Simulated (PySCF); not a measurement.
C₆H₁₃ClOSi

```xyz
22

Si   -2.9538    0.5863   -0.4600
C    -1.8349   -0.8206    0.1767
C    -0.4189   -0.5247   -0.2810
C     0.6695   -1.2108    0.5472
C     2.0515   -0.7543    0.0761
C     2.0980    0.7669    0.1230
Cl    3.6450    1.3666   -0.5314
C     0.9451    1.3496   -0.6961
O    -0.2827    0.8876   -0.2024
H    -2.6706    0.8283   -1.8750
H    -2.7998    1.7963    0.3379
H    -4.3364    0.1017   -0.3382
H    -2.1464   -1.7982   -0.1861
H    -1.8656   -0.8552    1.2653
H    -0.3036   -0.8252   -1.3372
H     0.5751   -2.2930    0.4529
H     0.5330   -0.9408    1.5968
H     2.8339   -1.1771    0.7083
H     2.2246   -1.0903   -0.9494
H     2.0342    1.1213    1.1554
H     1.0706    1.0662   -1.7530
H     0.9219    2.4390   -0.6214
```

Geometry: GFN2-xTB.

Computed with PBE0/pcSseg-1, SCF density, gas phase, non-relativistic in PySCF 2.14.0.

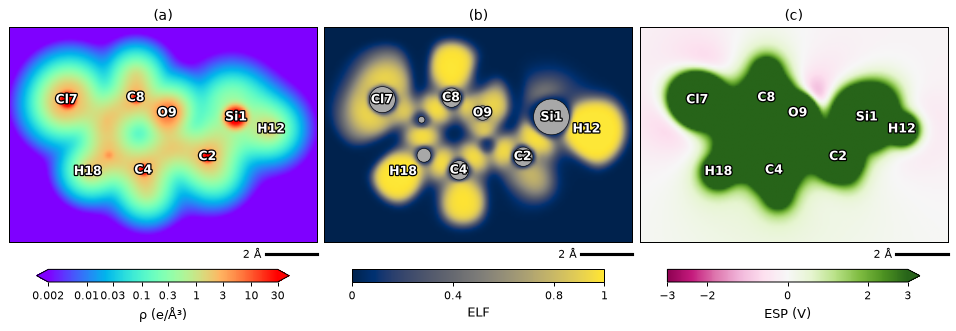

Figure 1. (a) total electron density; (b) electron localisation function; (c) molecular electrostatic potential on the plane of atoms C2, Si1 and H12. Grey discs cover the atomic cores in the ELF map.

Q: Read the bonding off the picture.

A: The section cuts through Si, C, Cl, O and H sites.
C–O (1.40 Å): ρ is about 2.1 e/Å³ halfway, with its minimum of 1.8 e/Å³ about 0.5 Å from C; the ELF peaks at about 0.90 between the atoms; a shared but strongly polarised pair.
C–Si (1.91 Å): ρ is about 0.91 e/Å³ halfway; the ELF peaks at about 0.95 between the atoms (a shared electron pair).
Si–H (1.47 Å): ρ at the midpoint is about 0.79 e/Å³; the ELF climbs to about 1 towards the hydrogen, as it does in any bond to H.
The ELF also peaks beside Cl7 and O9, away from the bonds: lone-pair regions.
In this plane, outside the dense part of the molecule, the potential is most negative (−1.0 V) near O9.

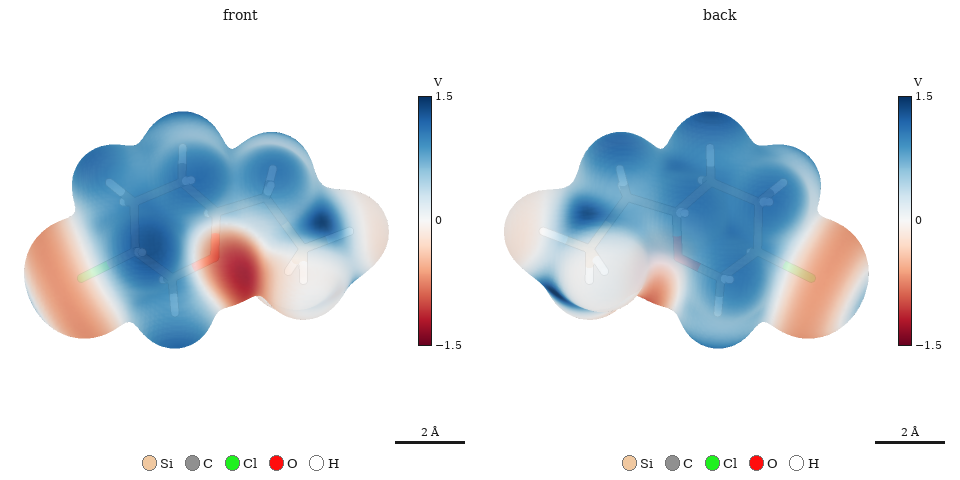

Figure 2. The electrostatic potential painted on the density surface at 0.004 e/bohr³, seen from the front and from behind; red is negative and blue positive.

Q: Which sites attract a positive test charge, and which a negative one?

A: A positive charge is drawn to the negative regions and a negative charge to the positive ones. The most negative region (about −1.2 V) lies over O9, the most positive (about +1.3 V) over Si1, H16 and H20. Cl7 shows a σ-hole: about +0.5 V at the tip opposite its bond, against about −0.5 V on its flanks. O9 is a likely acceptor of a hydrogen bond.

Timing: the PBE0/pcSseg-1 NMR shielding run behind this (22 atoms in its input) took 61 s of wall time on one thread of Arm Neoverse V2, with a peak memory of 1.1 GiB. The host was shared with other jobs, which can slow a run.
